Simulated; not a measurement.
# SrLi2MgP2 (built on the sites of a database entry of SrLiP): the cell at rest

Wanted: the relaxed cell of SrLi2MgP2 (built on the sites of a database entry of SrLiP).

Program: an electronic-structure code. Level of theory: DFT PBE, scalar-relativistic, plane waves, norm-conserving pseudopotentials. Results are calculated unless marked as measured.

The structure was built from a prototype and need not be the compound's stable phase.

## 1. The starting structure

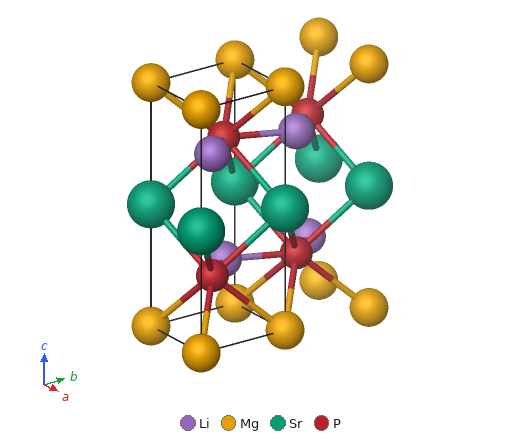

Start, viewed slightly off an axis; lithium purple, magnesium orange, strontium teal, phosphorus red. 1×2×1 cells are drawn. Bonds to atoms that aren't drawn are left out. Some periodic images of atoms are drawn too.

Coordinates:

```cif
data_structure
_symmetry_space_group_name_H-M 'P 1'
_symmetry_Int_Tables_number 1
_cell_length_a 4.0984
_cell_length_b 4.0984
_cell_length_c 7.5392
_cell_angle_alpha 90.000
_cell_angle_beta 90.000
_cell_angle_gamma 120.000
_cell_volume 109.67
loop_
_atom_site_label
_atom_site_type_symbol
_atom_site_fract_x
_atom_site_fract_y
_atom_site_fract_z
_atom_site_occupancy
Li1 Li 0.33333 0.66667 0.25000 1
Li2 Li 0.66667 0.33333 0.75000 1
Mg3 Mg 0.00000 0.00000 0.00000 1
Sr4 Sr 0.00000 0.00000 0.50000 1
P5 P 0.33333 0.66667 0.75000 1
P6 P 0.66667 0.33333 0.25000 1
```

## 2. A coarse first look

First a cheap look: the gap decides the mesh and the occupations, the pressure tells how far the cell has to move.

input.yaml

```yaml
crystal:
  lattice:
    - [4.09838, 0.0, 0.0]
    - [-2.04919, 3.5493, 0.0]
    - [0.0, 0.0, 7.53921]
  atoms:
    - { symbol: Li, position: [0.33333333, 0.66666667, 0.25] }
    - { symbol: Li, position: [0.66666667, 0.33333333, 0.75] }
    - { symbol: Mg, position: [0.0, 0.0, 0.0] }
    - { symbol: Sr, position: [0.0, 0.0, 0.5] }
    - { symbol: P, position: [0.33333333, 0.66666667, 0.75] }
    - { symbol: P, position: [0.66666667, 0.33333333, 0.25] }
kpoints:
  mp_grid: { grid: [6, 6, 4] }
hamiltonian:
  xc: pbe
  pseudopotentials: { kind: nc }
scf:
  occupations: { method: gaussian, width: 0.1 }
output:
  forces: true
  stress: true
  eigenvalues: true
```

Run with:

```console
> dft run input.yaml --threads 8 --pin off --max-ram 14336MiB --backend cpu --events-out ev --progress --plain --runs-dir out
```

Numbers of over 12 decimals in the logs are rounded to 6 here.

Output:

```text
Engine: dft, x86_64-unknown-linux-gnu
Pseudopotentials: kind: nc
Pseudopotential: Li, nc, valence charge 3, recommended cutoff 1034.032677 eV (normal), Li.nc.paw
Pseudopotential: Mg, nc, valence charge 10, recommended cutoff 1142.878222 eV (normal), Mg.nc.paw
[...]
k-point 0: bands = [... 14 lower, 5.6576, 6.1519, 6.4881, 6.4881, 8.0284, 9.6768, 9.6768, 9.7608, ... 1 higher]
  k-point 1: bands = [... 14 lower, 5.7084, 5.7084, 6.4028, 6.4028, 9.1943, 9.5370, 9.5371, 9.7491, ... 1 higher]
  k-point 2: bands = [... 14 lower, 5.7732, 5.7732, 6.3049, 6.3049, 9.4257, 9.4257, 9.7299, 10.4210, ... 1 higher]
  k-point 23: bands = [... 14 lower, 4.1274, 4.1274, 5.4421, 5.4421, 8.4518, 8.4518, 9.4998, 10.7300, ... 1 higher]
[key lines of the parts left out:]
SCF converged after 8 iterations
Free energy (F): -3322.712735 eV
Fermi energy:    6.940175 eV
P = ⅓ Tr σ = 3.6184 GPa (36.184 kbar)
```

It took 2.7 s on 8 threads of Intel Xeon Platinum 8488C (Sapphire Rapids), shared host; peak memory 1 GiB; 12 s of CPU time.

Numbers from this step:

```
pressure           : 3.618 GPa
gap on the k-mesh  : 0.9086 eV
volume per atom    : 18.28 Å³
direct gap on mesh : 1.498 eV
```

The coarse mesh shows a gap of 0.91 eV and a pressure of 3.6 GPa.

## 3. Rough relaxation

A rough relaxation comes first, because large forces or stress need no tight tolerances yet.

Changes to input.yaml since step 2:

```diff
@@ -23 +23,6 @@
   eigenvalues: true
+relax:
+  adjacent_minimum: "off"
+  f_tol: 0.05
+  max_steps: 80
+  cell: { stress_tol: 0.5 }
```

Output:

```text
[...]
Crystal: 6 atoms, lattice volume = 109.668 Å³
Basis set: ecut = 1142.878222 eV, 9677 PW (Γ), exchange–correlation on 96×96×180 points (8 copies of the dense FFT grid, shifted against one another)
Bands: 24, of which v1, the nominal top of the filled ones, is band 18 counted from 1 (17 counted from 0)
Symmetry: 12 space group operations
[...]
k-points: 24 of 144
[...]
cell:  # Å, volume = 111.9547 Å³
    - [4.247914, 0.0, 0.0]
    - [-2.123957, 3.678802, 0]
    - [0.0, 0, 7.164073]
  atoms:
    - { symbol: Li, position: [0.333333, 0.666667, 0.155548] }
    - { symbol: Li, position: [0.666667, 0.333333, 0.844452] }
    - { symbol: Mg, position: [0, 0, 0.0] }
    - { symbol: Sr, position: [0, 0, 0.500000] }
    - { symbol: P, position: [0.333333, 0.666667, 0.781903] }
    - { symbol: P, position: [0.666667, 0.333333, 0.218097] }
[key lines of the parts left out:]
SCF converged after 4 iterations
Free energy (F): -3323.609259 eV
Fermi energy:    6.960774 eV
P = ⅓ Tr σ = -0.0757 GPa (-0.757 kbar)
```

Elapsed: 12 s, on 8 threads; peak memory 1.1 GiB; 82 s of CPU time.

Step by step:

```csv
step,energy less that of the first step (eV),largest force component (eV/Å),pressure (GPa),volume (Å³)
1,0.0000,0.9107,3.62,109.67
2,-0.5278,0.5921,-0.07,113.67
3,-0.7389,0.4026,-0.29,113.15
4,-0.8684,0.2019,0.00,111.82
5,-0.8897,0.1096,0.19,111.50
6,-0.8958,0.0425,-0.10,111.95
7*,-0.8965,0.0426,-0.08,111.95
```

Relaxation steps marked * repeat the geometry before them on a plane-wave basis chosen anew for their cell, so energy and pressure can jump there.

Forces are held to the 12 operations that the run works with; a distortion that breaks them can't arise in this run.

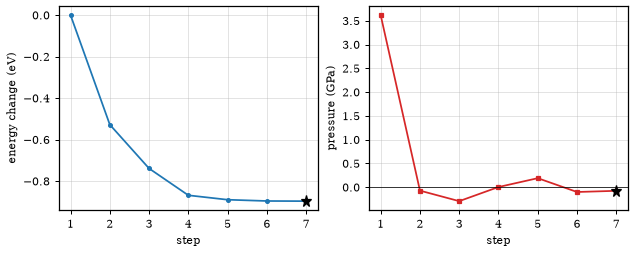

Energy and pressure along the relaxation. Stars mark steps on a basis chosen anew.

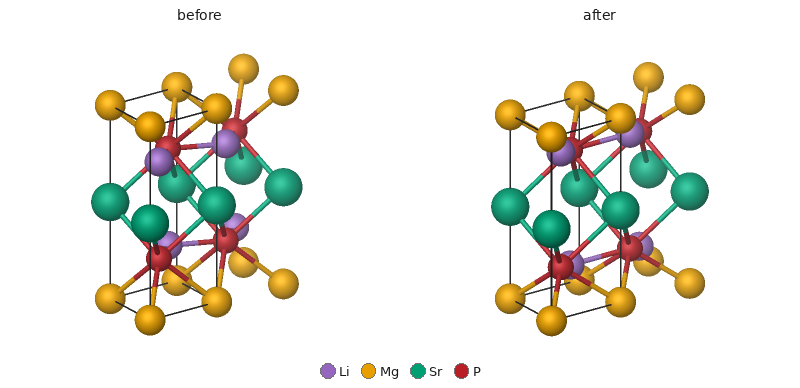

Before and after, at one scale. Bonds to atoms that aren't drawn are left out.

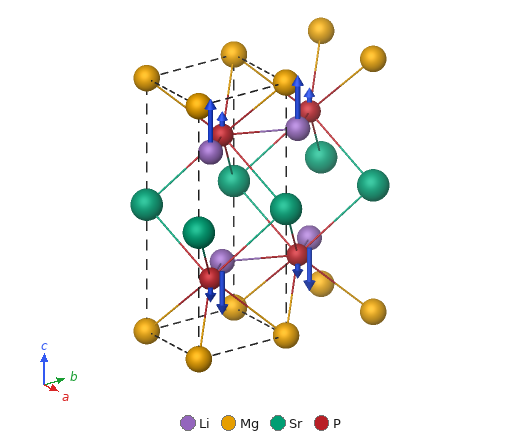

Displacements in the relaxation, exaggerated, measured against the changing cell; the longest in the cell stands for 0.68 Å. Bonds to atoms that aren't drawn are left out. 1×2×1 cells are drawn. Some periodic images of atoms are drawn too.

```csv
"conventional cell, symmetrised",before,after,change
a (Å),4.098,4.248,+3.6 %
b (Å),4.098,4.248,+3.6 %
c (Å),7.539,7.164,-5.0 %
volume (Å³/atom),18.28,18.66,+2.1 %
```

The atoms that moved most (Å, as changes of fractional coordinates times the final cell):

```csv
atom,dx,dy,dz,length
Li2,0.000,0.000,0.677,0.677
Li1,0.000,0.000,-0.677,0.677
P5,0.000,0.000,0.229,0.229
P6,0.000,0.000,-0.229,0.229
```

This step gave:

```
pressure           : -0.07568 GPa
gap on the k-mesh  : 0.8175 eV
volume per atom    : 18.66 Å³
direct gap on mesh : 1.916 eV
```

In this step the volume went from 18.28 to 18.66 Å³/atom.

## 4. Bringing the structure to rest

The cell and atoms are relaxed, since residual forces and stress would shift the frequencies.

input.yaml

```yaml
crystal:
  lattice:
    - [4.2479143976, 0.0, 0.0]
    - [-2.1239571988, 3.6788017814, 0.0]
    - [0.0, 0.0, 7.1640730123]
  atoms:
    - { symbol: Li, position: [0.3333333333, 0.6666666667, 0.155547723] }
    - { symbol: Li, position: [0.6666666667, 0.3333333333, 0.844452277] }
    - { symbol: Mg, position: [0.0, 0.0, 0.0] }
    - { symbol: Sr, position: [0.0, 0.0, 0.5] }
    - { symbol: P, position: [0.3333333333, 0.6666666667, 0.7819032142] }
    - { symbol: P, position: [0.6666666667, 0.3333333333, 0.2180967858] }
kpoints:
  mp_grid: { grid: [6, 6, 4] }
hamiltonian:
  xc: pbe
  pseudopotentials: { kind: nc }
scf:
  occupations: { method: gaussian, width: 0.02 }
output:
  forces: true
  stress: true
  eigenvalues: true
  write_density: true
  write_potential: true
  elf: true
  volumetric_format: npy
relax:
  adjacent_minimum: "off"
  f_tol: 0.005
  max_steps: 80
  cell: { stress_tol: 0.05 }
```

Output:

```text
[...]
Crystal: 6 atoms, lattice volume = 111.955 Å³
Basis set: ecut = 1142.878222 eV, 9825 PW (Γ), exchange–correlation on 96×96×160 points (8 copies of the dense FFT grid, shifted against one another)
Bands: 24, of which v1, the nominal top of the filled ones, is band 18 counted from 1 (17 counted from 0)
Symmetry: 12 space group operations
[...]
k-points: 24 of 144
[...]
SCF iter   1: F=—  HF=-3323.820933 eV  |F-HF|=—  |Δ(HF+E_count)|=         —  Δρ=2.44e-2  dr2=9.41e-1  ethr=3.10e-3  ⟨swp⟩=9.0  Hψ=3543  notcnv=0
[...]
SCF iter   8: F=-3323.609259 eV  HF=-3323.609259 eV  |F-HF|=1.75e-10  |Δ(HF+E_count)|=   4.12e-8  Δρ=1.94e-6  dr2=2.59e-9  ethr=2.78e-10  ⟨swp⟩=18.7  Hψ=5200  notcnv=0
SCF 1 converged in 8 iterations: F = -3323.609259 eV  dr2 = 2.59e-9
relax step   1: F+E_penalty+E_count = -3323.60925855 eV  Δ(F+E_penalty+E_count) = +0.000e0 eV  max|allowed force component| = 4.256e-2 eV/Å  Δτ_max = 0.0000 Å  P = -0.076 GPa  Ω = 111.955 Å³  (8 SCF iters, dr2 threshold 1.00e-7 eV, accepted)
Crystal: 6 atoms, lattice volume = 111.848 Å³
[...]
SCF iter   4: F=-3323.609318 eV  HF=-3323.609318 eV  |F-HF|=4.94e-9  |Δ(HF+E_count)|=   1.25e-7  Δρ=5.75e-6  dr2=3.29e-8  ethr=3.15e-10  ⟨swp⟩=11.4  Hψ=4875  notcnv=0
SCF 2 converged in 4 iterations: F = -3323.609318 eV  dr2 = 3.29e-8
relax step   2: F+E_penalty+E_count = -3323.60931802 eV  Δ(F+E_penalty+E_count) = -5.947e-5 eV  max|allowed force component| = 4.054e-2 eV/Å  Δτ_max = 0.0115 Å  P = -0.007 GPa  Ω = 111.848 Å³  energy of the carried Pulay correction = +6.601e-6 eV  (4 SCF iters, dr2 threshold 1.13e-7 eV, accepted)
Crystal: 6 atoms, lattice volume = 111.836 Å³
[...]
SCF iter   4: F=-3323.609591 eV  HF=-3323.609591 eV  |F-HF|=4.16e-10  |Δ(HF+E_count)|=   5.21e-8  Δρ=2.23e-6  dr2=5.50e-9  ethr=2.85e-10  ⟨swp⟩=13.1  Hψ=4502  notcnv=0
SCF 3 converged in 4 iterations: F = -3323.609591 eV  dr2 = 5.50e-9
relax step   3: F+E_penalty+E_count = -3323.60959148 eV  Δ(F+E_penalty+E_count) = -2.735e-4 eV  max|allowed force component| = 2.308e-3 eV/Å  Δτ_max = 0.0057 Å  P = -0.011 GPa  Ω = 111.836 Å³  energy of the carried Pulay correction = +7.333e-6 eV  (4 SCF iters, dr2 threshold 1.03e-7 eV, accepted)
[...]
SCF iter   1: F=—  HF=-3323.609794 eV  |F-HF|=—  |Δ(HF+E_count)|=         —  Δρ=3.93e-6  dr2=8.01e-9  ethr=7.51e-7  ⟨swp⟩=4.2  Hψ=5459  notcnv=0
eigensolver tolerance schedule: the retry pair's looser diagonalisation over-reported the residual by 33748.61 of it (diagonalisation noise at an unbounded share of the residual, at the tolerance the schedule requests for it); recorded, not acted on — ethr = c·dr2/N_el stays at c = 1.0e-1
[...]
SCF iter   2: F=—  HF=-3323.609586 eV  |F-HF|=—  |Δ(HF+E_count)|=   2.08e-4  Δρ=2.71e-6  dr2=3.43e-9  ethr=2.22e-11  ⟨swp⟩=4.4  Hψ=1775  notcnv=0
[...]
SCF iter   5: F=-3323.609586 eV  HF=-3323.609586 eV  |F-HF|=1.23e-11  |Δ(HF+E_count)|=  1.77e-11  Δρ=3.50e-7  dr2=3.12e-11  ethr=1.00e-12  ⟨swp⟩=7.9  Hψ=3127  notcnv=0
SCF 4 converged in 5 iterations: F = -3323.609586 eV  dr2 = 3.12e-11
relax step   4: F+E_penalty+E_count = -3323.60958559 eV  Δ(F+E_penalty+E_count) = +5.894e-6 eV  max|allowed force component| = 2.309e-3 eV/Å  Δτ_max = 0.0000 Å  P = -0.012 GPa  Ω = 111.836 Å³  stress off target by 1.37e-2 GPa  SCF on the basis re-selected at this cell (its energy is not comparable with the rows above)  (5 SCF iters)
basis re-selected at this cell: Δ(F+E_penalty+E_count) = +5.894e-6 eV, ΔP = -0.000 GPa vs the last step (what re-selecting the basis moved, of the pressure what is left beyond the Pulay correction that the steps carried, after the strain that the cell walked since its last selection, with what the two solves' SCF thresholds leave and, on support functions, any second-order correction that the steps lacked; it is no m [...]
SCF converged after 5 iterations
Free energy (F): -3323.609586 eV
[...]
Internal energy: -3323.609586 eV  (E = F + TS)
E sigma→0 (E₀):  -3323.609586 eV
Fermi energy:    6.979977 eV
[...]
--- Forces (eV/Å), atoms counted from 1 ---
  atom   1  Li    -0.00000000    -0.00000000    -0.00230942
  atom   2  Li     0.00000000     0.00000000     0.00230942
  atom   3  Mg     0.00000000    -0.00000000     0.00000000
  atom   4  Sr    -0.00000000     0.00000000     0.00000000
  atom   5  P      0.00000000     0.00000000    -0.00013713
  atom   6  P      0.00000000    -0.00000000     0.00013713
  max |Σ_I F_I| component: 1.85e-17 eV/Å
--- Stress (GPa, compression-positive) ---
       -0.010634       0.000000       0.000000
        0.000000      -0.010634       0.000000
        0.000000       0.000000      -0.013703
  P = ⅓ Tr σ = -0.0117 GPa (-0.117 kbar)
--- Band table (eV; the first three rows and the last of 24) ---
  k-point 0: bands = [... 14 lower, 5.3526, 6.2679, 6.2679, 6.5784, 8.4928, 8.7716, 9.7289, 9.7289, ... 2 higher]
  k-point 1: bands = [... 14 lower, 5.4523, 5.6143, 6.0941, 6.0941, 8.7438, 9.2891, 9.3576, 9.3576, ... 2 higher]
  k-point 2: bands = [... 14 lower, 5.6648, 5.6648, 5.8141, 5.8141, 8.8256, 9.1430, 9.1430, 9.4001, ... 2 higher]
  k-point 23: bands = [... 14 lower, 3.7228, 3.7228, 5.3202, 5.3202, 9.0409, 9.0409, 10.1255, 10.8235, ... 2 higher]
--- Relaxed structure (3 steps of the walk, 3 accepted, 1 SCFs on fresh bases) ---
[...]
cell:  # Å, volume = 111.8363 Å³
    - [4.248055, 0, -5.14051403126078e-19]
    - [-2.124027, 3.678924, 2.5702570156303663e-19]
    - [-8.669435020071884e-19, 0, 7.156027]
  atoms:
    - { symbol: Li, position: [0.333333, 0.666667, 0.155570] }
    - { symbol: Li, position: [0.666667, 0.333333, 0.844430] }
    - { symbol: Mg, position: [0, 0, 0] }
    - { symbol: Sr, position: [0, 0, 0.500000] }
    - { symbol: P, position: [0.333333, 0.666667, 0.782721] }
    - { symbol: P, position: [0.666667, 0.333333, 0.217279] }
```

Elapsed: 6.1 s, on 8 threads; peak memory 1.1 GiB; 44 s of CPU time.

Relaxation path:

```csv
step,energy less that of the first step (eV),largest force component (eV/Å),pressure (GPa),volume (Å³)
1,0.0000,0.0426,-0.08,111.95
2,-0.0001,0.0405,-0.01,111.85
3,-0.0003,0.0023,-0.01,111.84
4*,-0.0003,0.0023,-0.01,111.84
```

Relaxation steps marked * repeat the geometry before them on a plane-wave basis chosen anew for their cell, so energy and pressure can jump there.

Forces are held to the 12 operations that the run works with; a distortion that breaks them can't arise in this run.

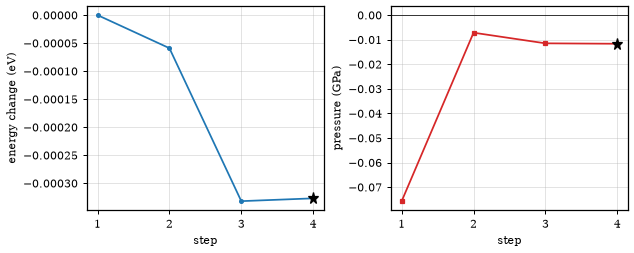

Energy and pressure along the relaxation. Stars mark steps on a basis chosen anew.

```csv
"conventional cell, symmetrised",before,after,change
a (Å),4.248,4.248,+0.0 %
b (Å),4.248,4.248,+0.0 %
c (Å),7.164,7.156,-0.1 %
volume (Å³/atom),18.66,18.64,-0.1 %
```

The relaxed structure:

```xyz
6
Lattice="4.2481 0.0000 0.0000 -2.1240 3.6789 0.0000 0.0000 0.0000 7.1560" Properties=species:S:1:pos:R:3 pbc="T T T"
Li    0.0000    2.4526    1.1133
Li    2.1240    1.2263    6.0428
Mg    0.0000    0.0000    0.0000
Sr    0.0000    0.0000    3.5780
P     0.0000    2.4526    5.6012
P     2.1240    1.2263    1.5549
```

Numbers from this step:

```
pressure           : -0.01166 GPa
gap on the k-mesh  : 0.8036 eV
volume per atom    : 18.64 Å³
direct gap on mesh : 1.914 eV
```

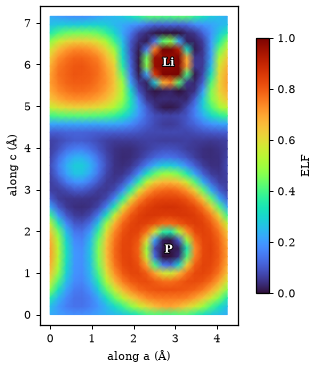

ELF in the ac plane at fractional y = 0.333, with atoms of Li and P within 0.2 Å of it. It is the smooth field of the valence electrons, not physical close to the nuclei.

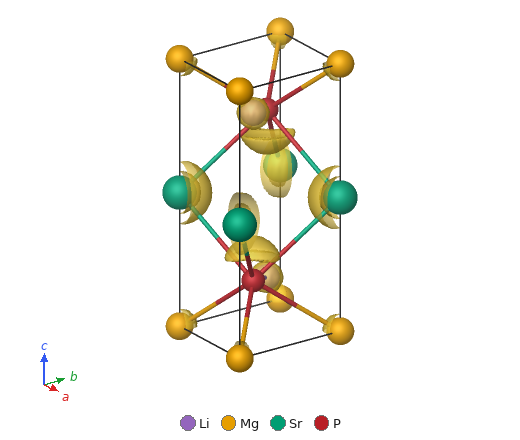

Surface of ELF = 0.85. Bonds to atoms that aren't drawn are left out.

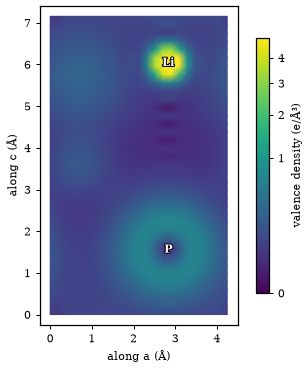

Valence density in the ac plane at fractional y = 0.333, with atoms of Li and P within 0.2 Å of it. It is the smooth field of the valence electrons, not physical close to the nuclei. The colour scale is stretched toward low values.

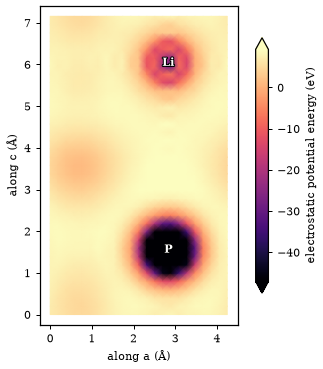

Electrostatic potential energy in the ac plane at fractional y = 0.333, with atoms of Li and P within 0.2 Å of it. With pseudopotentials it is smooth inside the atoms' cores, unlike the true potential.

In this step the volume went from 18.66 to 18.64 Å³/atom.

## 5. Tight relaxation

Phonons need a cell at rest on their own settings, so the relaxation is repeated with tight tolerances on forces and stress on the k mesh and occupations of the first response run.

input.yaml

```yaml
crystal:
  lattice:
    - [4.2480549837, 0.0, 0.0]
    - [-2.1240274919, 3.6789235326, 0.0]
    - [0.0, 0.0, 7.156027182]
  atoms:
    - { symbol: Li, position: [0.3333333333, 0.6666666667, 0.155570342] }
    - { symbol: Li, position: [0.6666666667, 0.3333333333, 0.844429658] }
    - { symbol: Mg, position: [0.0, 0.0, 0.0] }
    - { symbol: Sr, position: [0.0, 0.0, 0.5] }
    - { symbol: P, position: [0.3333333333, 0.6666666667, 0.7827211529] }
    - { symbol: P, position: [0.6666666667, 0.3333333333, 0.2172788471] }
kpoints:
  mp_grid: { grid: [6, 6, 4] }
hamiltonian:
  xc: pbe
  pseudopotentials: { kind: nc }
scf:
  occupations: { method: fixed }
output:
  forces: true
  stress: true
  eigenvalues: true
relax:
  adjacent_minimum: "off"
  f_tol: 0.001
  max_steps: 60
  cell: { stress_tol: 0.01 }
```

Output:

```text
[...]
Crystal: 6 atoms, lattice volume = 111.836 Å³
Basis set: ecut = 1142.878222 eV, 9825 PW (Γ), exchange–correlation on 96×96×160 points (8 copies of the dense FFT grid, shifted against one another)
Bands: 24, of which v1, the nominal top of the filled ones, is band 18 counted from 1 (17 counted from 0)
Symmetry: 12 space group operations
[...]
k-points: 24 of 144
[...]
cell:  # Å, volume = 111.8094 Å³
    - [4.247697, 2.8865049388358413e-11, 0]
    - [-2.123848, 3.678613, 0]
    - [-1.077109493745928e-19, 0, 7.155511]
  atoms:
    - { symbol: Li, position: [0.333333, 0.666667, 0.155451] }
    - { symbol: Li, position: [0.666667, 0.333333, 0.844549] }
    - { symbol: Mg, position: [0, 0, 0] }
    - { symbol: Sr, position: [0, 0, 0.5] }
    - { symbol: P, position: [0.333333, 0.666667, 0.782700] }
    - { symbol: P, position: [0.666667, 0.333333, 0.217300] }
[key lines of the parts left out:]
SCF converged after 8 iterations
Free energy (F): -3323.609589 eV
Fermi energy:    6.580166 eV
P = ⅓ Tr σ = 0.0012 GPa (0.012 kbar)
```

Wall time 5 s (8 threads); peak memory 1.1 GiB; 35 s of CPU time.

Little changed from the start: no atom moved by 0.005 Å and no cell edge by 0.1 %.

Numbers from this step:

```
pressure           : 0.001174 GPa
gap on the k-mesh  : 0.8042 eV
volume per atom    : 18.63 Å³
direct gap on mesh : 1.916 eV
```

The largest force component left is 0.89 meV/Å and the pressure is 0.001 GPa, within the tolerances set. The cell now holds 18.63 Å³/atom.

## 6. Summary of results

| Quantity | Value |
| --- | --- |
| space group after relaxation (within 0.01 Å) | P-3m1 |
| lattice constant a | 4.248 Å |
| lattice constant b | 4.248 Å |
| lattice constant c | 7.156 Å |
| volume per atom | 18.6 Å³ |
| gap on the k-mesh | 0.804 eV |

**Reading.** The largest force component left is 0.89 meV/Å and the pressure is 0.001 GPa, within the tolerances set. The cell now holds 18.63 Å³/atom. The relaxation keeps the symmetry of its start, so it says nothing on stability against lower symmetry. The starting cell was built on a prototype and not taken from a measurement, so the phase need not exist.

[Logs are printed without paths, hosts, clocks, repeated set-up lines and the standing remarks that a program may print on its own settings, such as how far it seeks lower states.]

[Hosts, paths, dates, database ids (printed as entryN), source tags and the programs' standing remarks are cut or masked in the printed files.]
